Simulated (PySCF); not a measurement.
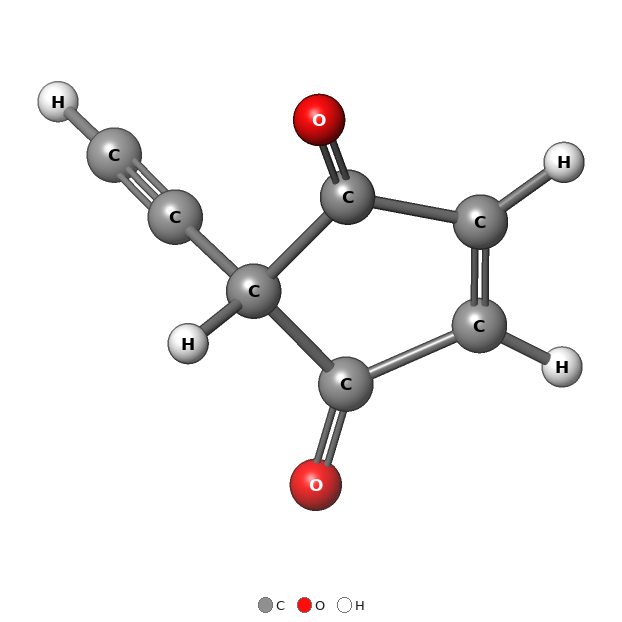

The geometry was computed by an optimisation with GFN2-xTB. No frequency run is at hand to confirm it as a minimum. Method: PBE0/def2-SVPD, gas phase (PySCF 2.14.0). Excitations: vertical, linear response.

Computed properties:

The species is C₇H₄O₂ (`C#CC1C(=O)C=CC1=O`).
- dipole moment: 2.26 D
- HOMO energy (Kohn–Sham orbital): −7.56 eV
- LUMO energy (Kohn–Sham orbital): −3.08 eV
- HOMO–LUMO gap: 4.47 eV
- mean static polarisability: 81.4 bohr³
- lowest vertical singlet excitation: 2.89 eV
- its oscillator strength: 0.001

The TDDFT PBE0/def2-SVPD run behind this (13 atoms in its input) took 31 s (wall time) on one thread of Arm Neoverse V1, with a peak memory of 0.91 GiB. The host was shared, so the time is rough.
